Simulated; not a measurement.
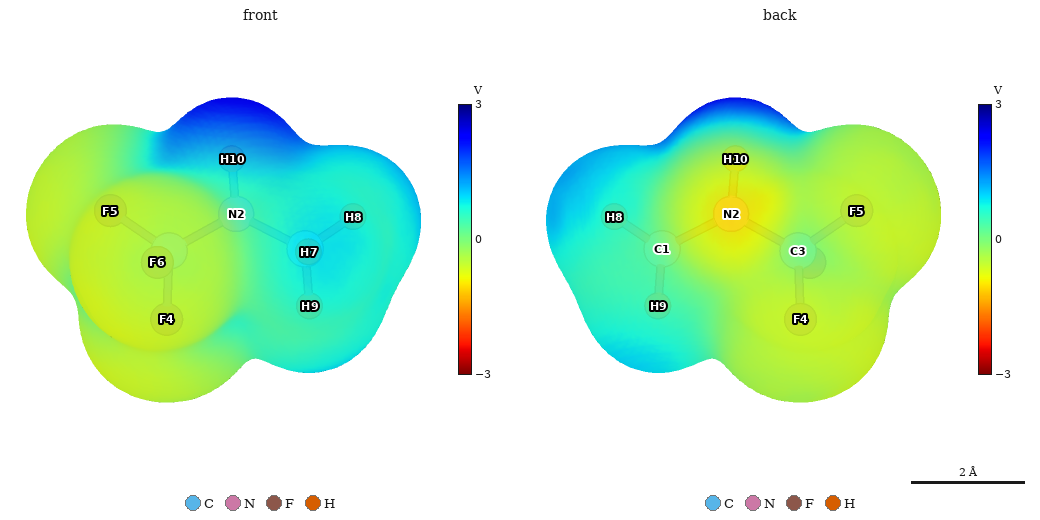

The picture shows: C₂H₄F₃N (SMILES CNC(F)(F)F). The electrostatic potential painted on the density surface at 0.002 e/bohr³, seen from the front and from behind; red is negative and blue positive.

Geometry: PBE0-D4/def2-TZVP.

Level of theory: RKS PBE0-D4/def2-TZVPP.

Input file:

```
crystal:
  periodic: [false, false, false]
  atoms:
    - {symbol: C, position_ang: [-0.009812, -1.109118, 0.590017]}
    - {symbol: N, position_ang: [0.462660, -0.207833, -0.446805]}
    - {symbol: C, position_ang: [-0.181885, 1.021376, -0.534647]}
    - {symbol: F, position_ang: [-1.471982, 0.868576, -0.846061]}
    - {symbol: F, position_ang: [0.400920, 1.774189, -1.469727]}
    - {symbol: F, position_ang: [-0.166451, 1.754231, 0.608802]}
    - {symbol: H, position_ang: [0.126902, -0.718827, 1.604541]}
    - {symbol: H, position_ang: [0.528170, -2.051863, 0.497127]}
    - {symbol: H, position_ang: [-1.068664, -1.313638, 0.433168]}
    - {symbol: H, position_ang: [1.463141, -0.068295, -0.433415]}
basis:
  gaussian: {orbitals: def2-TZVPP}
hamiltonian: {xc: pbe0, dispersion: d4}
output: {orbitals: {seedname: orbitals}}
```

Launched as:

```sh
dft run in.yaml --threads 4 --pin off --events-out ev --progress --plain --max-ram 10444MiB
```

Q: Which sites attract a positive test charge, and which a negative one?

A: A positive charge is drawn to the negative regions and a negative charge to the positive ones. The most negative region (about −1.0 V, or −23 kcal/mol for a unit charge) lies over N2, the most positive (about +2.3 V, or +53 kcal/mol for a unit charge) over H10.

Cost: the PBE0-D4/def2-TZVPP single point behind this (10 atoms in its input) took 4.1 s of wall time on 4 threads of Intel Xeon Platinum 8259CL. The host was shared, so the time is rough. The program was a development build.
